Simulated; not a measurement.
SnH₃ClO: molecular dynamics (part 1 of 2)

- system: SnH₃ClO
- method: RHF/def2-SVP

It belongs to a series of runs on one base structure; here: dynamics from the start. Figures and captions count atoms from 1; the log counts them from 0 in places.

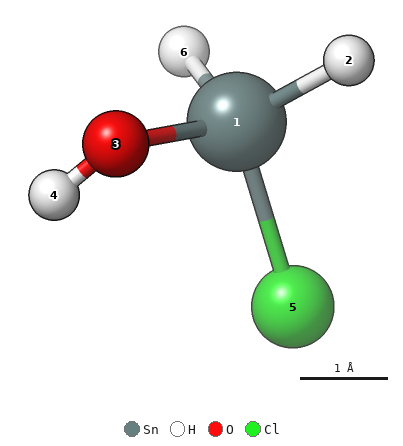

Figure 1. The starting structure (ball-and-stick view, seen at a tilt; atoms are numbered from 1 in the order of the input). Sticks mark near contacts. Bond lengths as drawn: Cl–Sn 2.36 Å, H–O 0.95 Å, H–Sn 1.69 to 1.70 Å and O–Sn 1.95 Å.

### Input file
```yaml
crystal:
  periodic: [false, false, false]
  atoms:
    - { symbol: Sn, position_ang: [-0.043812, -0.157931, 0.133866] }
    - { symbol: H, position_ang: [-0.088739, 0.1224, 1.800583] }
    - { symbol: O, position_ang: [1.841374, -0.383812, -0.324405] }
    - { symbol: H, position_ang: [2.113831, -0.312362, -1.226459] }
    - { symbol: Cl, position_ang: [-0.798525, 1.777352, -0.979885] }
    - { symbol: H, position_ang: [-0.96583, -1.450948, -0.467602] }
basis:
  gaussian: { orbitals: def2-SVP }
hamiltonian:
  xc: hf
md:
  timestep: 0.5
  n_steps: 166
  ensemble: nvt_nose_hoover
  temperature: 1000.0
  initial_velocities: maxwell_boltzmann
  seed: 358092
```

Hardware: 1 thread of Arm Neoverse V1, 24 GiB of memory available, shared host.

Launched with:
```bash
dft run input.yaml --threads 1 --pin off --max-ram 2048MiB --backend cpu --events-out ev --progress --plain --runs-dir out
```

### What the program printed
```
Engine: dft, aarch64-unknown-linux-gnu
Functional definition: HF
  exchange = exact_x
  correlation = 0
841 factors; integrals over basis functions are off by at most 3.4e-4 eV
mean field evaluation 1: about -20386.3501 eV, gradient 3.6e1 eV
mean field evaluation 2: about -20386.3556 eV, gradient 3.6e1 eV
mean field evaluation 4: about -20389.1808 eV, gradient 2.2e0 eV
mean field evaluation 8: about -20389.2002 eV, gradient 1.4e-4 eV
mean field -20389.20024370 eV, -749.2892886597 hartree, gradient 2.2e-5 eV, S^2 0.000000; 0 other end points of the search recorded, 0 dependent functions left out
the calculation of the forces begins
reference -20389.20024370 eV, -749.2892886597 hartree; 25, 25 occupied and 48, 48 virtual orbitals, 841 factors
md step     0: t =     0.00 fs  T =  1000.0 K  F+E_penalty+E_count = -20389.20024370 eV  E_kin = 0.517040 eV  conserved = -20388.68320371 eV  (27 SCF iters)
these checks for a lower state are left out or cut short: starts, cluster_reference, orbital_swaps, neighbouring_geometries, increment
841 factors; integrals over basis functions are off by at most 3.5e-4 eV
mean field evaluation 16: about -20389.1911 eV, gradient 7.6e-3 eV
mean field -20389.19112393 eV, -749.2889535142 hartree, gradient 7.8e-6 eV, S^2 0.000000; 0 other end points of the search recorded, 0 dependent functions left out
the calculation of the forces begins
reference -20389.19112393 eV, -749.2889535142 hartree; 25, 25 occupied and 48, 48 virtual orbitals, 841 factors
md step     1: t =     0.50 fs  T =   982.3 K  F+E_penalty+E_count = -20389.19112393 eV  E_kin = 0.507902 eV  conserved = -20388.68322190 eV  (37 SCF iters)
[... from here on the SCF iterations and repeated set-up lines of each step are left out, up to the last step ...]
md step     2: t =     1.00 fs  T =   934.0 K  F+E_penalty+E_count = -20389.16579274 eV  E_kin = 0.482918 eV  conserved = -20388.68287581 eV  (37 SCF iters)
md step     3: t =     1.50 fs  T =   866.4 K  F+E_penalty+E_count = -20389.13030056 eV  E_kin = 0.447948 eV  conserved = -20388.68235511 eV  (37 SCF iters)
md step     4: t =     2.00 fs  T =   795.7 K  F+E_penalty+E_count = -20389.09329745 eV  E_kin = 0.411428 eV  conserved = -20388.68187712 eV  (37 SCF iters)
md step     5: t =     2.50 fs  T =   736.9 K  F+E_penalty+E_count = -20389.06260813 eV  E_kin = 0.381026 eV  conserved = -20388.68159818 eV  (37 SCF iters)
md step     6: t =     3.00 fs  T =   698.5 K  F+E_penalty+E_count = -20389.04269966 eV  E_kin = 0.361137 eV  conserved = -20388.68159114 eV  (37 SCF iters)
md step     7: t =     3.50 fs  T =   680.2 K  F+E_penalty+E_count = -20389.03349684 eV  E_kin = 0.351701 eV  conserved = -20388.68184250 eV  (37 SCF iters)
md step     8: t =     4.00 fs  T =   674.0 K  F+E_penalty+E_count = -20389.03064379 eV  E_kin = 0.348469 eV  conserved = -20388.68224392 eV  (37 SCF iters)
md step     9: t =     4.50 fs  T =   666.9 K  F+E_penalty+E_count = -20389.02732797 eV  E_kin = 0.344836 eV  conserved = -20388.68258964 eV  (37 SCF iters)
md step    10: t =     5.00 fs  T =   648.1 K  F+E_penalty+E_count = -20389.01759439 eV  E_kin = 0.335091 eV  conserved = -20388.68263432 eV  (37 SCF iters)
md step    11: t =     5.50 fs  T =   615.1 K  F+E_penalty+E_count = -20389.00011880 eV  E_kin = 0.318030 eV  conserved = -20388.68225804 eV  (37 SCF iters)
md step    12: t =     6.00 fs  T =   577.3 K  F+E_penalty+E_count = -20388.97991382 eV  E_kin = 0.298467 eV  conserved = -20388.68165694 eV  (37 SCF iters)
md step    13: t =     6.50 fs  T =   549.9 K  F+E_penalty+E_count = -20388.96534081 eV  E_kin = 0.284298 eV  conserved = -20388.68129852 eV  (37 SCF iters)
md step    14: t =     7.00 fs  T =   541.8 K  F+E_penalty+E_count = -20388.96134493 eV  E_kin = 0.280133 eV  conserved = -20388.68151817 eV  (58 SCF iters)
md step    15: t =     7.50 fs  T =   547.1 K  F+E_penalty+E_count = -20388.96468661 eV  E_kin = 0.282891 eV  conserved = -20388.68215925 eV  (38 SCF iters)
md step    16: t =     8.00 fs  T =   548.9 K  F+E_penalty+E_count = -20388.96613074 eV  E_kin = 0.283824 eV  conserved = -20388.68273406 eV  (37 SCF iters)
md step    17: t =     8.50 fs  T =   531.9 K  F+E_penalty+E_count = -20388.95742440 eV  E_kin = 0.275035 eV  conserved = -20388.68288611 eV  (37 SCF iters)
md step    18: t =     9.00 fs  T =   492.4 K  F+E_penalty+E_count = -20388.93660307 eV  E_kin = 0.254565 eV  conserved = -20388.68260643 eV  (37 SCF iters)
md step    19: t =     9.50 fs  T =   438.7 K  F+E_penalty+E_count = -20388.90829360 eV  E_kin = 0.226821 eV  conserved = -20388.68211158 eV  (38 SCF iters)
md step    20: t =    10.00 fs  T =   386.0 K  F+E_penalty+E_count = -20388.88049586 eV  E_kin = 0.199557 eV  conserved = -20388.68164773 eV  (37 SCF iters)
md step    21: t =    10.50 fs  T =   348.3 K  F+E_penalty+E_count = -20388.86071533 eV  E_kin = 0.180104 eV  conserved = -20388.68138693 eV  (37 SCF iters)
md step    22: t =    11.00 fs  T =   333.8 K  F+E_penalty+E_count = -20388.85316041 eV  E_kin = 0.172600 eV  conserved = -20388.68140512 eV  (37 SCF iters)
md step    23: t =    11.50 fs  T =   341.8 K  F+E_penalty+E_count = -20388.85749999 eV  E_kin = 0.176739 eV  conserved = -20388.68167910 eV  (38 SCF iters)
md step    24: t =    12.00 fs  T =   364.0 K  F+E_penalty+E_count = -20388.86928566 eV  E_kin = 0.188210 eV  conserved = -20388.68207637 eV  (37 SCF iters)
md step    25: t =    12.50 fs  T =   388.5 K  F+E_penalty+E_count = -20388.88213803 eV  E_kin = 0.200867 eV  conserved = -20388.68236713 eV  (37 SCF iters)
md step    26: t =    13.00 fs  T =   406.6 K  F+E_penalty+E_count = -20388.89136673 eV  E_kin = 0.210248 eV  conserved = -20388.68232117 eV  (37 SCF iters)
md step    27: t =    13.50 fs  T =   419.3 K  F+E_penalty+E_count = -20388.89738926 eV  E_kin = 0.216797 eV  conserved = -20388.68191107 eV  (37 SCF iters)
md step    28: t =    14.00 fs  T =   437.0 K  F+E_penalty+E_count = -20388.90596540 eV  E_kin = 0.225959 eV  conserved = -20388.68145366 eV  (37 SCF iters)
md step    29: t =    14.50 fs  T =   471.2 K  F+E_penalty+E_count = -20388.92347307 eV  E_kin = 0.243651 eV  conserved = -20388.68141106 eV  (27 SCF iters)
md step    30: t =    15.00 fs  T =   522.5 K  F+E_penalty+E_count = -20388.95031058 eV  E_kin = 0.270137 eV  conserved = -20388.68192544 eV  (27 SCF iters)
md step    31: t =    15.50 fs  T =   576.8 K  F+E_penalty+E_count = -20388.97894081 eV  E_kin = 0.298236 eV  conserved = -20388.68264291 eV  (27 SCF iters)
md step    32: t =    16.00 fs  T =   615.1 K  F+E_penalty+E_count = -20388.99896194 eV  E_kin = 0.318035 eV  conserved = -20388.68307475 eV  (27 SCF iters)
md step    33: t =    16.50 fs  T =   625.8 K  F+E_penalty+E_count = -20389.00422717 eV  E_kin = 0.323584 eV  conserved = -20388.68301521 eV  (27 SCF iters)
md step    34: t =    17.00 fs  T =   611.2 K  F+E_penalty+E_count = -20388.99602367 eV  E_kin = 0.316033 eV  conserved = -20388.68259192 eV  (27 SCF iters)
md step    35: t =    17.50 fs  T =   584.2 K  F+E_penalty+E_count = -20388.98128926 eV  E_kin = 0.302050 eV  conserved = -20388.68206866 eV  (37 SCF iters)
md step    36: t =    18.00 fs  T =   560.8 K  F+E_penalty+E_count = -20388.96857820 eV  E_kin = 0.289961 eV  conserved = -20388.68167120 eV  (37 SCF iters)
md step    37: t =    18.50 fs  T =   553.5 K  F+E_penalty+E_count = -20388.96443416 eV  E_kin = 0.286188 eV  conserved = -20388.68152571 eV  (38 SCF iters)
md step    38: t =    19.00 fs  T =   566.9 K  F+E_penalty+E_count = -20388.97127757 eV  E_kin = 0.293130 eV  conserved = -20388.68165984 eV  (37 SCF iters)
md step    39: t =    19.50 fs  T =   597.0 K  F+E_penalty+E_count = -20388.98691276 eV  E_kin = 0.308664 eV  conserved = -20388.68201038 eV  (37 SCF iters)
md step    40: t =    20.00 fs  T =   632.8 K  F+E_penalty+E_count = -20389.00555819 eV  E_kin = 0.327164 eV  conserved = -20388.68242500 eV  (26 SCF iters)
md step    41: t =    20.50 fs  T =   661.4 K  F+E_penalty+E_count = -20389.02031207 eV  E_kin = 0.341947 eV  conserved = -20388.68268706 eV  (26 SCF iters)
md step    42: t =    21.00 fs  T =   674.2 K  F+E_penalty+E_count = -20389.02655395 eV  E_kin = 0.348569 eV  conserved = -20388.68261266 eV  (26 SCF iters)
md step    43: t =    21.50 fs  T =   672.0 K  F+E_penalty+E_count = -20389.02472212 eV  E_kin = 0.347448 eV  conserved = -20388.68221550 eV  (27 SCF iters)
md step    44: t =    22.00 fs  T =   664.4 K  F+E_penalty+E_count = -20389.02007664 eV  E_kin = 0.343546 eV  conserved = -20388.68178995 eV  (26 SCF iters)
md step    45: t =    22.50 fs  T =   662.0 K  F+E_penalty+E_count = -20389.01843064 eV  E_kin = 0.342293 eV  conserved = -20388.68171837 eV  (26 SCF iters)
md step    46: t =    23.00 fs  T =   666.4 K  F+E_penalty+E_count = -20389.02072479 eV  E_kin = 0.344530 eV  conserved = -20388.68210388 eV  (26 SCF iters)
md step    47: t =    23.50 fs  T =   667.5 K  F+E_penalty+E_count = -20389.02154296 eV  E_kin = 0.345129 eV  conserved = -20388.68265852 eV  (27 SCF iters)
md step    48: t =    24.00 fs  T =   651.2 K  F+E_penalty+E_count = -20389.01312430 eV  E_kin = 0.336714 eV  conserved = -20388.68299316 eV  (26 SCF iters)
md step    49: t =    24.50 fs  T =   609.1 K  F+E_penalty+E_count = -20388.99093693 eV  E_kin = 0.314912 eV  conserved = -20388.68293646 eV  (27 SCF iters)
md step    50: t =    25.00 fs  T =   543.3 K  F+E_penalty+E_count = -20388.95627229 eV  E_kin = 0.280915 eV  conserved = -20388.68257640 eV  (27 SCF iters)
md step    51: t =    25.50 fs  T =   465.0 K  F+E_penalty+E_count = -20388.91503444 eV  E_kin = 0.240414 eV  conserved = -20388.68211391 eV  (27 SCF iters)
md step    52: t =    26.00 fs  T =   388.2 K  F+E_penalty+E_count = -20388.87470169 eV  E_kin = 0.200704 eV  conserved = -20388.68173064 eV  (27 SCF iters)
md step    53: t =    26.50 fs  T =   324.6 K  F+E_penalty+E_count = -20388.84145668 eV  E_kin = 0.167856 eV  conserved = -20388.68153909 eV  (27 SCF iters)
md step    54: t =    27.00 fs  T =   280.2 K  F+E_penalty+E_count = -20388.81836080 eV  E_kin = 0.144898 eV  conserved = -20388.68158060 eV  (26 SCF iters)
md step    55: t =    27.50 fs  T =   253.7 K  F+E_penalty+E_count = -20388.80471301 eV  E_kin = 0.131171 eV  conserved = -20388.68182408 eV  (26 SCF iters)
md step    56: t =    28.00 fs  T =   237.7 K  F+E_penalty+E_count = -20388.79663783 eV  E_kin = 0.122920 eV  conserved = -20388.68215489 eV  (26 SCF iters)
md step    57: t =    28.50 fs  T =   222.9 K  F+E_penalty+E_count = -20388.78902626 eV  E_kin = 0.115236 eV  conserved = -20388.68237826 eV  (26 SCF iters)
md step    58: t =    29.00 fs  T =   203.2 K  F+E_penalty+E_count = -20388.77863420 eV  E_kin = 0.105073 eV  conserved = -20388.68229319 eV  (26 SCF iters)
md step    59: t =    29.50 fs  T =   181.9 K  F+E_penalty+E_count = -20388.76705553 eV  E_kin = 0.094060 eV  conserved = -20388.68186195 eV  (26 SCF iters)
md step    60: t =    30.00 fs  T =   171.5 K  F+E_penalty+E_count = -20388.76103858 eV  E_kin = 0.088683 eV  conserved = -20388.68134938 eV  (27 SCF iters)
md step    61: t =    30.50 fs  T =   186.2 K  F+E_penalty+E_count = -20388.76831852 eV  E_kin = 0.096250 eV  conserved = -20388.68119449 eV  (27 SCF iters)
md step    62: t =    31.00 fs  T =   229.8 K  F+E_penalty+E_count = -20388.79111459 eV  E_kin = 0.118794 eV  conserved = -20388.68160607 eV  (26 SCF iters)
md step    63: t =    31.50 fs  T =   290.7 K  F+E_penalty+E_count = -20388.82311911 eV  E_kin = 0.150282 eV  conserved = -20388.68232639 eV  (26 SCF iters)
md step    64: t =    32.00 fs  T =   348.4 K  F+E_penalty+E_count = -20388.85326963 eV  E_kin = 0.180135 eV  conserved = -20388.68288099 eV  (26 SCF iters)
md step    65: t =    32.50 fs  T =   386.6 K  F+E_penalty+E_count = -20388.87280908 eV  E_kin = 0.199869 eV  conserved = -20388.68298968 eV  (26 SCF iters)
md step    66: t =    33.00 fs  T =   401.1 K  F+E_penalty+E_count = -20388.87970744 eV  E_kin = 0.207393 eV  conserved = -20388.68269415 eV  (27 SCF iters)
md step    67: t =    33.50 fs  T =   400.0 K  F+E_penalty+E_count = -20388.87829804 eV  E_kin = 0.206807 eV  conserved = -20388.68221434 eV  (27 SCF iters)
md step    68: t =    34.00 fs  T =   397.1 K  F+E_penalty+E_count = -20388.87600672 eV  E_kin = 0.205302 eV  conserved = -20388.68177582 eV  (27 SCF iters)
md step    69: t =    34.50 fs  T =   405.5 K  F+E_penalty+E_count = -20388.87977137 eV  E_kin = 0.209671 eV  conserved = -20388.68152934 eV  (26 SCF iters)
md step    70: t =    35.00 fs  T =   432.8 K  F+E_penalty+E_count = -20388.89353123 eV  E_kin = 0.223800 eV  conserved = -20388.68154003 eV  (26 SCF iters)
md step    71: t =    35.50 fs  T =   478.7 K  F+E_penalty+E_count = -20388.91709032 eV  E_kin = 0.247527 eV  conserved = -20388.68179335 eV  (26 SCF iters)
md step    72: t =    36.00 fs  T =   535.4 K  F+E_penalty+E_count = -20388.94632798 eV  E_kin = 0.276843 eV  conserved = -20388.68219088 eV  (28 SCF iters)
md step    73: t =    36.50 fs  T =   590.8 K  F+E_penalty+E_count = -20388.97479474 eV  E_kin = 0.305487 eV  conserved = -20388.68254975 eV  (34 SCF iters)
md step    74: t =    37.00 fs  T =   634.0 K  F+E_penalty+E_count = -20388.99660344 eV  E_kin = 0.327784 eV  conserved = -20388.68265225 eV  (26 SCF iters)
md step    75: t =    37.50 fs  T =   661.1 K  F+E_penalty+E_count = -20389.00973510 eV  E_kin = 0.341814 eV  conserved = -20388.68238603 eV  (26 SCF iters)
md step    76: t =    38.00 fs  T =   678.6 K  F+E_penalty+E_count = -20389.01762592 eV  E_kin = 0.350843 eV  conserved = -20388.68190822 eV  (26 SCF iters)
md step    77: t =    38.50 fs  T =   698.2 K  F+E_penalty+E_count = -20389.02678465 eV  E_kin = 0.360978 eV  conserved = -20388.68161683 eV  (35 SCF iters)
md step    78: t =    39.00 fs  T =   726.8 K  F+E_penalty+E_count = -20389.04108880 eV  E_kin = 0.375801 eV  conserved = -20388.68181524 eV  (35 SCF iters)
md step    79: t =    39.50 fs  T =   759.0 K  F+E_penalty+E_count = -20389.05754417 eV  E_kin = 0.392434 eV  conserved = -20388.68239033 eV  (37 SCF iters)
md step    80: t =    40.00 fs  T =   779.5 K  F+E_penalty+E_count = -20389.06791031 eV  E_kin = 0.403057 eV  conserved = -20388.68292025 eV  (37 SCF iters)
md step    81: t =    40.50 fs  T =   774.6 K  F+E_penalty+E_count = -20389.06471695 eV  E_kin = 0.400514 eV  conserved = -20388.68307088 eV  (37 SCF iters)
md step    82: t =    41.00 fs  T =   740.8 K  F+E_penalty+E_count = -20389.04616860 eV  E_kin = 0.383012 eV  conserved = -20388.68281074 eV  (37 SCF iters)
md step    83: t =    41.50 fs  T =   686.2 K  F+E_penalty+E_count = -20389.01670967 eV  E_kin = 0.354784 eV  conserved = -20388.68232622 eV  (37 SCF iters)
md step    84: t =    42.00 fs  T =   625.7 K  F+E_penalty+E_count = -20388.98424638 eV  E_kin = 0.323493 eV  conserved = -20388.68184742 eV  (37 SCF iters)
md step    85: t =    42.50 fs  T =   573.9 K  F+E_penalty+E_count = -20388.95654026 eV  E_kin = 0.296729 eV  conserved = -20388.68154637 eV  (37 SCF iters)
md step    86: t =    43.00 fs  T =   540.1 K  F+E_penalty+E_count = -20388.93841549 eV  E_kin = 0.279241 eV  conserved = -20388.68151175 eV  (37 SCF iters)
md step    87: t =    43.50 fs  T =   525.1 K  F+E_penalty+E_count = -20388.93031101 eV  E_kin = 0.271486 eV  conserved = -20388.68174486 eV  (38 SCF iters)
md step    88: t =    44.00 fs  T =   521.6 K  F+E_penalty+E_count = -20388.92831965 eV  E_kin = 0.269677 eV  conserved = -20388.68214397 eV  (37 SCF iters)
md step    89: t =    44.50 fs  T =   517.4 K  F+E_penalty+E_count = -20388.92592540 eV  E_kin = 0.267515 eV  conserved = -20388.68249560 eV  (58 SCF iters)
md step    90: t =    45.00 fs  T =   502.0 K  F+E_penalty+E_count = -20388.91744066 eV  E_kin = 0.259569 eV  conserved = -20388.68253706 eV  (37 SCF iters)
md step    91: t =    45.50 fs  T =   474.0 K  F+E_penalty+E_count = -20388.90200492 eV  E_kin = 0.245088 eV  conserved = -20388.68214550 eV  (37 SCF iters)
md step    92: t =    46.00 fs  T =   443.8 K  F+E_penalty+E_count = -20388.88524953 eV  E_kin = 0.229464 eV  conserved = -20388.68155054 eV  (37 SCF iters)
md step    93: t =    46.50 fs  T =   427.0 K  F+E_penalty+E_count = -20388.87572917 eV  E_kin = 0.220751 eV  conserved = -20388.68126011 eV  (37 SCF iters)
md step    94: t =    47.00 fs  T =   430.8 K  F+E_penalty+E_count = -20388.87751130 eV  E_kin = 0.222720 eV  conserved = -20388.68158977 eV  (37 SCF iters)
md step    95: t =    47.50 fs  T =   446.2 K  F+E_penalty+E_count = -20388.88565934 eV  E_kin = 0.230693 eV  conserved = -20388.68230059 eV  (37 SCF iters)
md step    96: t =    48.00 fs  T =   453.8 K  F+E_penalty+E_count = -20388.88961168 eV  E_kin = 0.234655 eV  conserved = -20388.68284715 eV  (37 SCF iters)
md step    97: t =    48.50 fs  T =   438.4 K  F+E_penalty+E_count = -20388.88108981 eV  E_kin = 0.226646 eV  conserved = -20388.68289438 eV  (37 SCF iters)
md step    98: t =    49.00 fs  T =   397.9 K  F+E_penalty+E_count = -20388.85923762 eV  E_kin = 0.205721 eV  conserved = -20388.68249854 eV  (37 SCF iters)
md step    99: t =    49.50 fs  T =   343.5 K  F+E_penalty+E_count = -20388.83005074 eV  E_kin = 0.177580 eV  conserved = -20388.68193126 eV  (37 SCF iters)
md step   100: t =    50.00 fs  T =   291.6 K  F+E_penalty+E_count = -20388.80235312 eV  E_kin = 0.150768 eV  conserved = -20388.68146104 eV  (38 SCF iters)
md step   101: t =    50.50 fs  T =   256.4 K  F+E_penalty+E_count = -20388.78356520 eV  E_kin = 0.132551 eV  conserved = -20388.68125510 eV  (37 SCF iters)
md step   102: t =    51.00 fs  T =   244.0 K  F+E_penalty+E_count = -20388.77695432 eV  E_kin = 0.126167 eV  conserved = -20388.68136640 eV  (37 SCF iters)
md step   103: t =    51.50 fs  T =   251.3 K  F+E_penalty+E_count = -20388.78074279 eV  E_kin = 0.129927 eV  conserved = -20388.68173589 eV  (37 SCF iters)
md step   104: t =    52.00 fs  T =   267.3 K  F+E_penalty+E_count = -20388.78909268 eV  E_kin = 0.138187 eV  conserved = -20388.68218746 eV  (38 SCF iters)
md step   105: t =    52.50 fs  T =   278.9 K  F+E_penalty+E_count = -20388.79498056 eV  E_kin = 0.144201 eV  conserved = -20388.68244922 eV  (37 SCF iters)
md step   106: t =    53.00 fs  T =   279.0 K  F+E_penalty+E_count = -20388.79444157 eV  E_kin = 0.144234 eV  conserved = -20388.68227877 eV  (37 SCF iters)
md step   107: t =    53.50 fs  T =   272.5 K  F+E_penalty+E_count = -20388.79011256 eV  E_kin = 0.140888 eV  conserved = -20388.68169935 eV  (37 SCF iters)
md step   108: t =    54.00 fs  T =   275.4 K  F+E_penalty+E_count = -20388.79061974 eV  E_kin = 0.142370 eV  conserved = -20388.68113140 eV  (38 SCF iters)
md step   109: t =    54.50 fs  T =   302.6 K  F+E_penalty+E_count = -20388.80424886 eV  E_kin = 0.156459 eV  conserved = -20388.68110656 eV  (38 SCF iters)
md step   110: t =    55.00 fs  T =   354.7 K  F+E_penalty+E_count = -20388.83128322 eV  E_kin = 0.183380 eV  conserved = -20388.68172239 eV  (38 SCF iters)
md step   111: t =    55.50 fs  T =   414.9 K  F+E_penalty+E_count = -20388.86263475 eV  E_kin = 0.214528 eV  conserved = -20388.68252207 eV  (37 SCF iters)
md step   112: t =    56.00 fs  T =   461.4 K  F+E_penalty+E_count = -20388.88641773 eV  E_kin = 0.238549 eV  conserved = -20388.68296998 eV  (38 SCF iters)
md step   113: t =    56.50 fs  T =   481.3 K  F+E_penalty+E_count = -20388.89588662 eV  E_kin = 0.248847 eV  conserved = -20388.68288809 eV  (37 SCF iters)
md step   114: t =    57.00 fs  T =   476.8 K  F+E_penalty+E_count = -20388.89235931 eV  E_kin = 0.246528 eV  conserved = -20388.68244615 eV  (37 SCF iters)
md step   115: t =    57.50 fs  T =   460.9 K  F+E_penalty+E_count = -20388.88286568 eV  E_kin = 0.238315 eV  conserved = -20388.68192429 eV  (37 SCF iters)
md step   116: t =    58.00 fs  T =   449.5 K  F+E_penalty+E_count = -20388.87583898 eV  E_kin = 0.232414 eV  conserved = -20388.68154287 eV  (37 SCF iters)
md step   117: t =    58.50 fs  T =   454.5 K  F+E_penalty+E_count = -20388.87752575 eV  E_kin = 0.234975 eV  conserved = -20388.68141673 eV  (37 SCF iters)
md step   118: t =    59.00 fs  T =   479.9 K  F+E_penalty+E_count = -20388.89002111 eV  E_kin = 0.248104 eV  conserved = -20388.68156298 eV  (37 SCF iters)
md step   119: t =    59.50 fs  T =   521.3 K  F+E_penalty+E_count = -20388.91094139 eV  E_kin = 0.269529 eV  conserved = -20388.68190396 eV  (37 SCF iters)
md step   120: t =    60.00 fs  T =   568.3 K  F+E_penalty+E_count = -20388.93469910 eV  E_kin = 0.293856 eV  conserved = -20388.68226257 eV  (37 SCF iters)
md step   121: t =    60.50 fs  T =   610.0 K  F+E_penalty+E_count = -20388.95534660 eV  E_kin = 0.315378 eV  conserved = -20388.68240138 eV  (59 SCF iters)
```

Time and hardware: the run behind this (6 atoms in its input) took 4.3 min of wall time on one thread of Arm Neoverse V1. The machine was shared with other jobs. The program was a development build.
